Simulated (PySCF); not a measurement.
# Geometry relaxation, with input and output: C$_{5}$H$_{8}$OS

System: C$_{5}$H$_{8}$OS.
Method: PBE0-D3(BJ)/def2-SVP geometry optimisation, gas phase (PySCF 2.14.0).

It belongs to a series of runs on one base structure; here: H on C replaced by SOCH3.

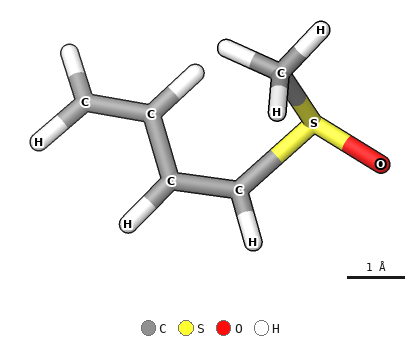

Figure 1. The structure as given in the input (stick view, seen at a tilt). Bond lengths as drawn: C–C 1.30 to 1.44 Å, C–H 1.07 to 1.09 Å, C–S 1.80 to 1.86 Å and O–S 1.47 Å.

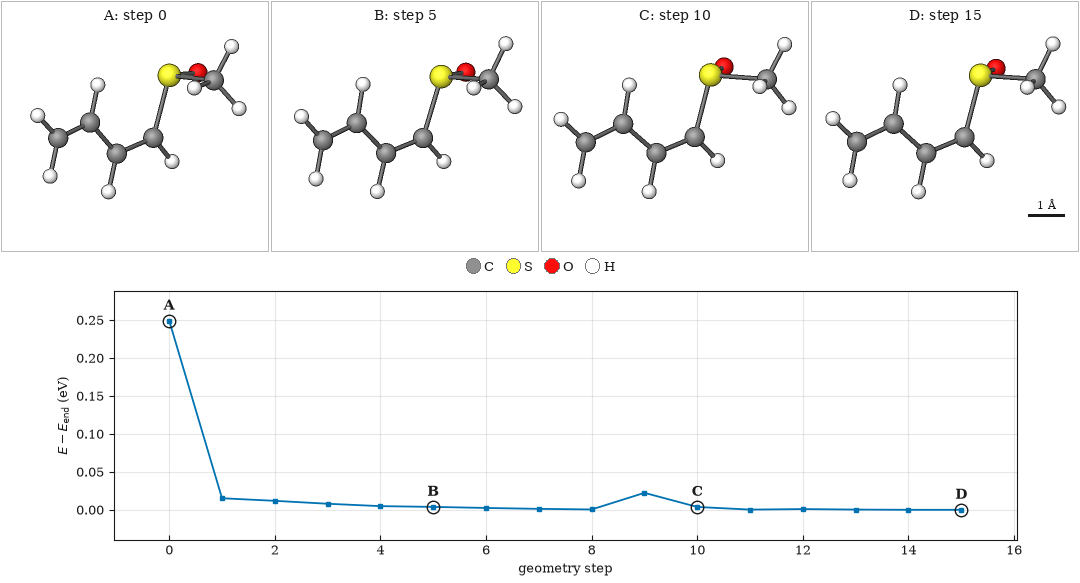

Figure 2. Frames of the relaxation (ball-and-stick view, seen at a tilt) above the curves, on which the letters mark them (steps are counted from 0).

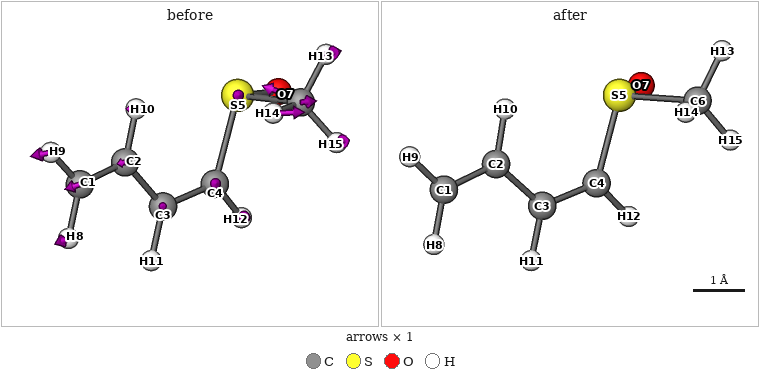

Figure 3. Before (left) and after (right) the relaxation, at one scale (ball-and-stick view, seen at a tilt). The pink arrows give the displacements, at true length. The energy falls by 0.249 eV in 15 geometry steps. Largest force component: 2.1 eV/Å at the start, 0.018 eV/Å at the end. The atom that moves furthest after the best rigid fit is H14 (0.64 Å). Largest moves by element: H 0.64 Å, C 0.36 Å, O 0.36 Å, S 0.26 Å. Distances before and after: S5–C6 1.865 → 1.817 Å, C1–C2 1.296 → 1.340 Å, S5–O7 1.469 → 1.500 Å, C3–C4 1.366 → 1.343 Å. Among the angles that change: C4–S5–C6 91.8° → 96.5°, H8–C1–H9 113.1° → 117.3°, C2–C3–C4 123.0° → 125.8°. (Atoms are counted from 1 in the order of the input.)

The input that produced these results follows, with the program's output.

### The input
```
{"job": {"xc": "PBE0", "basis": "def2-SVP", "d3": "d3bj", "grid": 1, "shake": 0.01, "kind": "geom"}, "charge": 0, "multiplicity": 1}
C     -2.121380     1.301470    -1.115320
C     -1.272810     0.438430    -0.651860
C     -1.112680     0.169840     0.750610
C     -0.139910    -0.653400     1.243630
S      0.976550    -1.596860     0.192420
C      2.234470    -0.220160     0.190730
O      1.533820    -2.632400     1.073530
H     -2.754600     1.910320    -0.466260
H     -2.262980     1.509980    -2.154640
H     -0.647560    -0.129490    -1.316160
H     -1.767540     0.695010     1.442260
H     -0.060270    -0.877520     2.303830
H      3.088290    -0.584060    -0.335920
H      1.800950     0.629520    -0.321370
H      2.490310     0.021920     1.214840
```

The first line tells a small driver script what to run in PySCF; the rest is the geometry in Å.

Launch command:
```bash
OMP_NUM_THREADS=1 python <driver script> task.json out
```

### Output
```
step   0  E = -667.88105019  max force = 0.040535
step   1  E = -667.88964199  max force = 0.004999
step   2  E = -667.88976626  max force = 0.003667
step   3  E = -667.88990801  max force = 0.002690
step   4  E = -667.89002365  max force = 0.001211
step   5  E = -667.89006007  max force = 0.001471
step   6  E = -667.89011129  max force = 0.001215
step   7  E = -667.89015488  max force = 0.001126
step   8  E = -667.89018464  max force = 0.000474
step   9  E = -667.88937981  max force = 0.001841
step  10  E = -667.89006281  max force = 0.002171
step  11  E = -667.89019104  max force = 0.001382
step  12  E = -667.89016595  max force = 0.000917
step  13  E = -667.89018971  max force = 0.000802
step  14  E = -667.89020087  max force = 0.000476
step  15  E = -667.89020220  max force = 0.000347
optimisation converged
```

### Trajectory as extended XYZ (Å, eV, eV/Å), 16 frames, from step=0 to step=15
```
15
Properties=species:S:1:pos:R:3:forces:R:3 step=0 energy=-18173.96907
C    -2.1214    1.3015   -1.1153   -1.9633   2.0844  -0.4983
C    -1.2728    0.4384   -0.6519    1.1919  -1.3500   1.0389
C    -1.1127    0.1698    0.7506    1.4618  -0.9891   0.7603
C    -0.1399   -0.6534    1.2436   -1.5988   0.7719  -0.8758
S     0.9766   -1.5969    0.1924    0.1109   1.9018   0.0252
C     2.2345   -0.2202    0.1907   -1.1022  -0.4875  -0.1056
O     1.5338   -2.6324    1.0735    0.5611  -1.4581   0.7392
H    -2.7546    1.9103   -0.4663   -0.0321  -0.0575   0.2504
H    -2.2630    1.5100   -2.1546    0.0604  -0.0032  -0.9492
H    -0.6476   -0.1295   -1.3162    0.3863  -0.4197  -0.5875
H    -1.7675    0.6950    1.4423   -0.1839   0.0624   0.2262
H    -0.0603   -0.8775    2.3038    0.2672  -0.1463   0.2700
H     3.0883   -0.5841   -0.3359    0.9641  -0.4330  -0.5727
H     1.8010    0.6295   -0.3214   -0.1592   0.5129  -0.2578
H     2.4903    0.0219    1.2148    0.0355   0.0111   0.5368
15
Properties=species:S:1:pos:R:3:forces:R:3 step=1 energy=-18174.20287
C    -2.2174    1.2571   -1.2171    0.1987  -0.2571   0.1104
C    -1.3352    0.3659   -0.7310   -0.1107   0.1337  -0.2282
C    -1.1597    0.1061    0.6862    0.0653   0.0518   0.1407
C    -0.1721   -0.6210    1.2361    0.0875  -0.1206  -0.0248
S     1.0927   -1.5008    0.3035   -0.0638  -0.0594  -0.0326
C     2.3188   -0.1555    0.2792    0.1090  -0.0378   0.0278
O     1.6345   -2.5604    1.2210   -0.0963   0.1884  -0.0615
H    -2.8539    1.8360   -0.5454   -0.0753   0.0721   0.0487
H    -2.3290    1.4316   -2.2887    0.0159  -0.0110  -0.0271
H    -0.7047   -0.2034   -1.4262   -0.0095   0.0177   0.0405
H    -1.8854    0.5791    1.3616    0.0382  -0.0541  -0.0165
H    -0.0794   -0.8204    2.3110   -0.0266   0.0598  -0.0322
H     3.1990   -0.5416   -0.2637   -0.1355   0.0302   0.1073
H     1.9047    0.7239   -0.2348   -0.0017  -0.0148   0.0025
H     2.5870    0.0762    1.3211    0.0048   0.0009  -0.0549
15
Properties=species:S:1:pos:R:3:forces:R:3 step=2 energy=-18174.20625
C    -2.2060    1.2292   -1.2229    0.0094  -0.0292  -0.0508
C    -1.3142    0.3668   -0.7141   -0.1485   0.1187  -0.0117
C    -1.1502    0.1323    0.7098    0.0051  -0.0136   0.0123
C    -0.1660   -0.6038    1.2468    0.0060  -0.0816  -0.0423
S     1.0586   -1.4742    0.2661    0.0529  -0.0078   0.1886
C     2.3059   -0.1505    0.2839    0.0259   0.0067  -0.0340
O     1.5872   -2.5594    1.1570    0.0021  -0.0318  -0.0543
H    -2.8693    1.8183   -0.5814    0.0288  -0.0186   0.0186
H    -2.3008    1.3745   -2.3011   -0.0116   0.0033  -0.0167
H    -0.6692   -0.2067   -1.3906   -0.0041   0.0165   0.0137
H    -1.8780    0.6007    1.3834    0.0097   0.0107  -0.0212
H    -0.0609   -0.8126    2.3175    0.0203   0.0294  -0.0095
H     3.1747   -0.5386   -0.2664    0.0036   0.0022   0.0171
H     1.9077    0.7499   -0.2049    0.0130   0.0015  -0.0073
H     2.5803    0.0469    1.3297   -0.0129  -0.0063  -0.0025
15
Properties=species:S:1:pos:R:3:forces:R:3 step=3 energy=-18174.21011
C    -2.2806    1.2314   -1.2249   -0.1383   0.1226  -0.0363
C    -1.3545    0.3911   -0.7493    0.1380  -0.1276   0.0983
C    -1.1308    0.1483    0.6670   -0.1239   0.0085  -0.0612
C    -0.1440   -0.5884    1.1980   -0.0213  -0.0047  -0.0080
S     1.0972   -1.4823    0.2682   -0.0105   0.0954   0.0211
C     2.3620   -0.1770    0.3266   -0.0616   0.0331  -0.0263
O     1.5761   -2.5618    1.1907    0.0244  -0.1008  -0.0025
H    -2.9338    1.8078   -0.5584    0.0629  -0.0544  -0.0296
H    -2.4159    1.3739   -2.2998   -0.0129   0.0017   0.0131
H    -0.7247   -0.1682   -1.4497    0.0383  -0.0040  -0.0248
H    -1.8448    0.6079    1.3588   -0.0203   0.0519   0.0291
H    -0.0467   -0.7751    2.2723    0.0334   0.0065   0.0465
H     3.2459   -0.5873   -0.1750    0.0940  -0.0330  -0.0443
H     2.0021    0.7228   -0.1916    0.0128   0.0046  -0.0128
H     2.5925    0.0298    1.3799   -0.0151   0.0004   0.0378
15
Properties=species:S:1:pos:R:3:forces:R:3 step=4 energy=-18174.21325
C    -2.2763    1.2204   -1.2302   -0.0313   0.0224   0.0124
C    -1.3488    0.3825   -0.7486    0.0172  -0.0212   0.0141
C    -1.1425    0.1519    0.6717    0.0308  -0.0561  -0.0557
C    -0.1520   -0.5803    1.2055    0.0095   0.0050   0.0561
S     1.0897   -1.4701    0.2683   -0.0299   0.0307  -0.0623
C     2.3641   -0.1726    0.3252   -0.0259  -0.0001   0.0259
O     1.5687   -2.5671    1.1713    0.0048  -0.0111   0.0095
H    -2.9245    1.7865   -0.5536   -0.0167   0.0110  -0.0354
H    -2.4158    1.3682   -2.3037    0.0008  -0.0027   0.0132
H    -0.7082   -0.1754   -1.4415    0.0116   0.0011   0.0071
H    -1.8597    0.6200    1.3564    0.0035   0.0097   0.0000
H    -0.0480   -0.7647    2.2806    0.0100   0.0186   0.0168
H     3.2466   -0.5859   -0.1816    0.0133  -0.0165  -0.0037
H     2.0096    0.7327   -0.1875    0.0002  -0.0038  -0.0067
H     2.5972    0.0265    1.3803    0.0022   0.0128   0.0085
15
Properties=species:S:1:pos:R:3:forces:R:3 step=5 energy=-18174.21424
C    -2.2830    1.2074   -1.2377    0.0289  -0.0327   0.0244
C    -1.3488    0.3813   -0.7451    0.0208  -0.0191  -0.0297
C    -1.1409    0.1548    0.6754   -0.0430   0.0238   0.0702
C    -0.1489   -0.5695    1.2187    0.0206  -0.0013  -0.0757
S     1.0811   -1.4560    0.2627    0.0029   0.0005  -0.0135
C     2.3670   -0.1706    0.3312    0.0123  -0.0179   0.0281
O     1.5572   -2.5722    1.1442    0.0062  -0.0060   0.0042
H    -2.9463    1.7732   -0.5771   -0.0164   0.0120   0.0181
H    -2.4139    1.3454   -2.3131    0.0056  -0.0060  -0.0066
H    -0.6974   -0.1708   -1.4329   -0.0087   0.0062  -0.0016
H    -1.8591    0.6275    1.3565    0.0019   0.0031  -0.0013
H    -0.0370   -0.7481    2.2947   -0.0136   0.0267  -0.0182
H     3.2465   -0.5886   -0.1801   -0.0223   0.0030   0.0178
H     2.0215    0.7428   -0.1732   -0.0016  -0.0049  -0.0046
H     2.6020    0.0163    1.3886    0.0062   0.0126  -0.0116
15
Properties=species:S:1:pos:R:3:forces:R:3 step=6 energy=-18174.21564
C    -2.3079    1.1916   -1.2396    0.0211  -0.0191  -0.0625
C    -1.3572    0.3803   -0.7544   -0.0402   0.0296   0.0350
C    -1.1393    0.1674    0.6664    0.0095  -0.0172   0.0141
C    -0.1407   -0.5514    1.2040    0.0060   0.0023   0.0092
S     1.0866   -1.4451    0.2529    0.0074   0.0148  -0.0124
C     2.3859   -0.1759    0.3512    0.0093  -0.0121   0.0137
O     1.5415   -2.5733    1.1302   -0.0034  -0.0166   0.0051
H    -2.9769    1.7535   -0.5808    0.0135  -0.0127   0.0335
H    -2.4477    1.3218   -2.3148   -0.0037   0.0008  -0.0165
H    -0.7031   -0.1660   -1.4440   -0.0150   0.0088  -0.0014
H    -1.8532    0.6435    1.3497    0.0057  -0.0025  -0.0063
H    -0.0228   -0.7178    2.2810   -0.0021   0.0123  -0.0056
H     3.2689   -0.6052   -0.1435   -0.0102   0.0057   0.0094
H     2.0619    0.7426   -0.1582    0.0015  -0.0012  -0.0056
H     2.6040    0.0068    1.4130    0.0006   0.0072  -0.0097
15
Properties=species:S:1:pos:R:3:forces:R:3 step=7 energy=-18174.21682
C    -2.3535    1.1593   -1.2549   -0.0288   0.0308   0.0278
C    -1.3774    0.3807   -0.7689    0.0144  -0.0072  -0.0094
C    -1.1341    0.1913    0.6512   -0.0104  -0.0125  -0.0561
C    -0.1241   -0.5158    1.1818   -0.0097   0.0174   0.0579
S     1.0958   -1.4191    0.2334    0.0136   0.0264   0.0055
C     2.4209   -0.1839    0.3901   -0.0045   0.0028  -0.0059
O     1.5077   -2.5747    1.0962   -0.0100  -0.0401   0.0001
H    -3.0232    1.7091   -0.5853    0.0001   0.0007  -0.0249
H    -2.5139    1.2739   -2.3295    0.0010  -0.0061   0.0095
H    -0.7192   -0.1577   -1.4598    0.0054  -0.0102  -0.0061
H    -1.8396    0.6723    1.3392   -0.0035  -0.0011   0.0018
H     0.0044   -0.6617    2.2602    0.0137  -0.0050   0.0132
H     3.3079   -0.6339   -0.0762    0.0210   0.0006  -0.0108
H     2.1391    0.7457   -0.1239    0.0040   0.0030  -0.0058
H     2.6091   -0.0127    1.4592   -0.0063   0.0005   0.0031
15
Properties=species:S:1:pos:R:3:forces:R:3 step=8 energy=-18174.21763
C    -2.3993    1.1269   -1.2635   -0.0210   0.0244  -0.0066
C    -1.3948    0.3772   -0.7899    0.0110  -0.0001   0.0199
C    -1.1284    0.2126    0.6291    0.0053  -0.0170  -0.0085
C    -0.1085   -0.4764    1.1659    0.0017   0.0202   0.0065
S     1.1056   -1.3881    0.2184    0.0022   0.0112   0.0049
C     2.4590   -0.1922    0.4306   -0.0001  -0.0067   0.0022
O     1.4699   -2.5774    1.0572   -0.0152  -0.0082  -0.0121
H    -3.0694    1.6674   -0.5868    0.0042  -0.0036  -0.0208
H    -2.5838    1.2252   -2.3358    0.0011  -0.0006   0.0077
H    -0.7354   -0.1528   -1.4860    0.0006  -0.0091   0.0010
H    -1.8303    0.6999    1.3164   -0.0101  -0.0040   0.0030
H     0.0276   -0.6009    2.2462    0.0084  -0.0050   0.0085
H     3.3475   -0.6637   -0.0112    0.0163   0.0000  -0.0112
H     2.2213    0.7493   -0.0842   -0.0025  -0.0007  -0.0012
H     2.6189   -0.0342    1.5063   -0.0017  -0.0008   0.0068
15
Properties=species:S:1:pos:R:3:forces:R:3 step=9 energy=-18174.19573
C    -2.5897    0.9580   -1.3034    0.0256  -0.0077  -0.0590
C    -1.4693    0.3731   -0.8562    0.0023   0.0270   0.0310
C    -1.1078    0.3297    0.5504    0.0202   0.0040   0.0841
C    -0.0306   -0.2712    1.0860    0.0136   0.0489  -0.0683
S     1.1543   -1.2009    0.1213   -0.0169  -0.0805  -0.0468
C     2.6163   -0.2429    0.6253    0.0041  -0.0322   0.0009
O     1.2781   -2.5429    0.7846    0.0448   0.0947   0.0508
H    -3.2913    1.4568   -0.6274    0.0239  -0.0123   0.0314
H    -2.8457    0.9503   -2.3651   -0.0010   0.0162  -0.0138
H    -0.7898   -0.1145   -1.5629   -0.0106  -0.0141  -0.0003
H    -1.8001    0.8303    1.2388   -0.0188  -0.0373   0.0081
H     0.1487   -0.3142    2.1671   -0.0314   0.0040  -0.0168
H     3.4841   -0.8223    0.2788   -0.0265   0.0094  -0.0196
H     2.6028    0.7502    0.1538   -0.0304  -0.0027   0.0115
H     2.6399   -0.1666    1.7215    0.0012  -0.0174   0.0068
15
Properties=species:S:1:pos:R:3:forces:R:3 step=10 energy=-18174.21432
C    -2.4981    1.0462   -1.2874    0.0136  -0.0082  -0.0306
C    -1.4356    0.3755   -0.8204   -0.0007   0.0135   0.0128
C    -1.1199    0.2720    0.5942    0.0116  -0.0084   0.0415
C    -0.0707   -0.3744    1.1303    0.0202   0.0215  -0.0414
S     1.1247   -1.2960    0.1690   -0.0110  -0.0430  -0.0254
C     2.5444   -0.2166    0.5270   -0.0024  -0.0314   0.0121
O     1.3677   -2.5730    0.9202    0.0124   0.1116   0.0133
H    -3.1856    1.5720   -0.6174    0.0142  -0.0102   0.0196
H    -2.7173    1.0878   -2.3566    0.0009   0.0062  -0.0076
H    -0.7667   -0.1382   -1.5192   -0.0068  -0.0089   0.0044
H    -1.8162    0.7667    1.2826   -0.0111  -0.0243   0.0042
H     0.0892   -0.4607    2.2116   -0.0110   0.0003  -0.0066
H     3.4256   -0.7396    0.1290   -0.0146   0.0001  -0.0094
H     2.4171    0.7574    0.0336   -0.0194  -0.0079   0.0073
H     2.6412   -0.1062    1.6162    0.0041  -0.0109   0.0058
15
Properties=species:S:1:pos:R:3:forces:R:3 step=11 energy=-18174.21781
C    -2.4478    1.0887   -1.2771    0.0081  -0.0047  -0.0171
C    -1.4161    0.3769   -0.8020    0.0003   0.0096   0.0069
C    -1.1256    0.2427    0.6155    0.0063  -0.0097   0.0229
C    -0.0905   -0.4254    1.1516    0.0184   0.0143  -0.0242
S     1.1123   -1.3410    0.1929   -0.0062  -0.0234  -0.0165
C     2.5035   -0.2042    0.4776    0.0012  -0.0237   0.0165
O     1.4154   -2.5800    0.9839   -0.0138   0.0711  -0.0109
H    -3.1285    1.6260   -0.6092    0.0107  -0.0065   0.0139
H    -2.6466    1.1553   -2.3490    0.0020   0.0037  -0.0039
H    -0.7523   -0.1481   -1.4976   -0.0035  -0.0054   0.0050
H    -1.8252    0.7332    1.3034   -0.0064  -0.0157   0.0034
H     0.0583   -0.5338    2.2323   -0.0021   0.0023  -0.0019
H     3.3881   -0.6996    0.0530   -0.0081  -0.0005  -0.0045
H     2.3195    0.7567   -0.0235   -0.0117  -0.0062   0.0051
H     2.6356   -0.0746    1.5610    0.0048  -0.0052   0.0052
15
Properties=species:S:1:pos:R:3:forces:R:3 step=12 energy=-18174.21712
C    -2.4688    1.0714   -1.2817    0.0148  -0.0095  -0.0158
C    -1.4238    0.3780   -0.8087   -0.0075   0.0063   0.0052
C    -1.1244    0.2579    0.6081   -0.0045  -0.0088   0.0375
C    -0.0807   -0.3968    1.1437    0.0149   0.0050  -0.0471
S     1.1133   -1.3144    0.1772    0.0091  -0.0186   0.0088
C     2.5238   -0.2137    0.4995    0.0010  -0.0129  -0.0003
O     1.3846   -2.5736    0.9466   -0.0002   0.0429   0.0035
H    -3.1513    1.6029   -0.6114    0.0003   0.0001   0.0107
H    -2.6766    1.1274   -2.3525    0.0007   0.0051  -0.0037
H    -0.7570   -0.1435   -1.5041   -0.0047   0.0007   0.0048
H    -1.8272    0.7434    1.2963   -0.0044  -0.0066   0.0001
H     0.0737   -0.4998    2.2243   -0.0048   0.0037  -0.0083
H     3.4031   -0.7211    0.0778   -0.0117   0.0028  -0.0020
H     2.3660    0.7583    0.0111   -0.0047   0.0005   0.0069
H     2.6451   -0.1036    1.5865    0.0016  -0.0107  -0.0002
15
Properties=species:S:1:pos:R:3:forces:R:3 step=13 energy=-18174.21777
C    -2.4555    1.0822   -1.2791    0.0142  -0.0095  -0.0127
C    -1.4187    0.3782   -0.8036   -0.0068   0.0066   0.0025
C    -1.1259    0.2501    0.6139   -0.0048  -0.0082   0.0321
C    -0.0862   -0.4109    1.1494    0.0157   0.0053  -0.0412
S     1.1103   -1.3266    0.1838    0.0077  -0.0166   0.0065
C     2.5127   -0.2099    0.4865    0.0017  -0.0126   0.0035
O     1.3980   -2.5760    0.9634   -0.0064   0.0376  -0.0019
H    -3.1368    1.6171   -0.6103    0.0010   0.0004   0.0114
H    -2.6574    1.1442   -2.3507    0.0011   0.0045  -0.0035
H    -0.7532   -0.1463   -1.4981   -0.0042   0.0008   0.0049
H    -1.8289    0.7356    1.3019   -0.0035  -0.0068   0.0003
H     0.0654   -0.5195    2.2298   -0.0030   0.0045  -0.0071
H     3.3932   -0.7101    0.0587   -0.0111   0.0024  -0.0010
H     2.3400    0.7581   -0.0047   -0.0041   0.0003   0.0062
H     2.6428   -0.0935    1.5718    0.0025  -0.0088   0.0000
15
Properties=species:S:1:pos:R:3:forces:R:3 step=14 energy=-18174.21808
C    -2.4539    1.0879   -1.2783    0.0111  -0.0047   0.0060
C    -1.4205    0.3810   -0.7999   -0.0053  -0.0020  -0.0073
C    -1.1300    0.2487    0.6177   -0.0125  -0.0033   0.0045
C    -0.0855   -0.4082    1.1479    0.0071   0.0016  -0.0116
S     1.1084   -1.3237    0.1803    0.0071   0.0043   0.0037
C     2.5147   -0.2145    0.4833   -0.0012   0.0090  -0.0071
O     1.3932   -2.5710    0.9627   -0.0022  -0.0245   0.0073
H    -3.1353    1.6221   -0.6091   -0.0069   0.0052   0.0044
H    -2.6513    1.1541   -2.3504   -0.0005   0.0019  -0.0009
H    -0.7535   -0.1433   -1.4930   -0.0008   0.0036   0.0005
H    -1.8368    0.7252    1.3080    0.0028   0.0034  -0.0013
H     0.0678   -0.5210    2.2276   -0.0002   0.0023  -0.0040
H     3.3907   -0.7133    0.0449   -0.0061   0.0042   0.0022
H     2.3408    0.7583    0.0021    0.0057   0.0062   0.0063
H     2.6512   -0.1096    1.5690    0.0018  -0.0073  -0.0027
15
Properties=species:S:1:pos:R:3:forces:R:3 step=15 energy=-18174.21811
C    -2.4600    1.0875   -1.2769   -0.0011   0.0031   0.0044
C    -1.4244    0.3817   -0.8022    0.0016  -0.0031  -0.0002
C    -1.1293    0.2511    0.6147   -0.0068  -0.0051  -0.0036
C    -0.0825   -0.4039    1.1428    0.0009   0.0016  -0.0003
S     1.1105   -1.3209    0.1762   -0.0011   0.0071  -0.0049
C     2.5198   -0.2177    0.4878   -0.0023   0.0064  -0.0045
O     1.3877   -2.5715    0.9561    0.0028  -0.0178   0.0062
H    -3.1396    1.6211   -0.6050   -0.0022   0.0013  -0.0025
H    -2.6613    1.1535   -2.3485   -0.0008   0.0014   0.0020
H    -0.7590   -0.1421   -1.4970    0.0013   0.0020  -0.0014
H    -1.8342    0.7279    1.3066    0.0010   0.0024   0.0000
H     0.0720   -0.5150    2.2224    0.0015   0.0023   0.0007
H     3.3946   -0.7177    0.0492    0.0024   0.0019  -0.0015
H     2.3516    0.7588    0.0120    0.0014   0.0024   0.0047
H     2.6540   -0.1200    1.5744    0.0015  -0.0057   0.0009
```

### Key numbers

| quantity | value |
| --- | --- |
| outcome | converged |
| total energy | −667.890202 hartree |
| dipole moment | 4.28 D |
| point group | C1 |
| hardware | 1 CPU thread, shared host |
| wall time | 4.9 min |
| peak memory | 0.63 GiB |

Hardware: one thread of Intel Xeon at 2.5 GHz. The machine was shared with other jobs.
